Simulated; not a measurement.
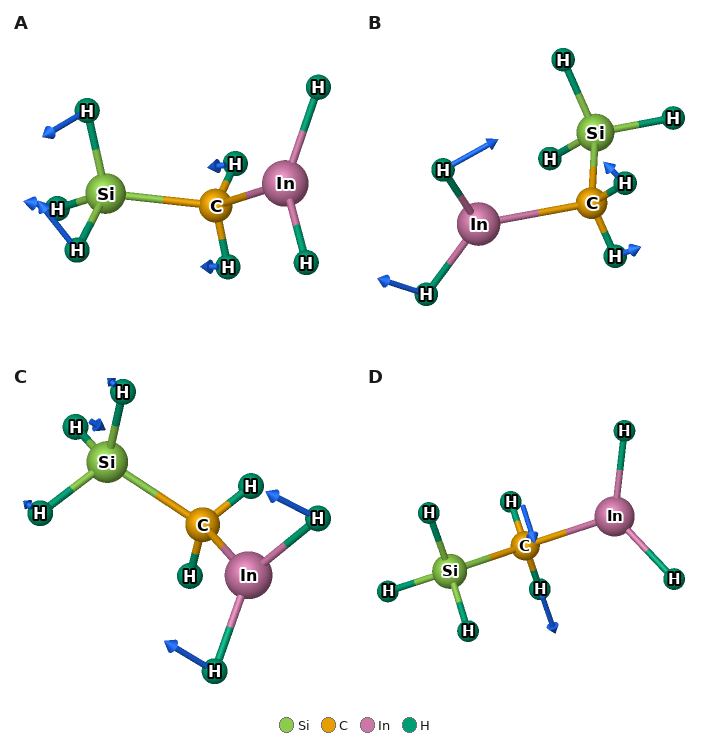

4 normal modes of one molecule or complex, as arrows. Harmonic vibrations computed with RKS PBE0-D4/def2-TZVP, core potentials on In at a stationary point of the same level.

Match the panels to the wavenumbers 340 cm⁻¹, 499 cm⁻¹, 934 cm⁻¹, 3131 cm⁻¹.

A: 934 cm⁻¹, angle bending
B: 340 cm⁻¹, C–In–H bending
C: 499 cm⁻¹
D: 3131 cm⁻¹, out-of-phase stretching of 2 C–H bonds

The PBE0-D4/def2-TZVP vibrational analysis behind this (10 atoms in its input) took 3.3 min of wall time on 2 threads of Arm Neoverse V1. The host was shared, and the program was a development build.
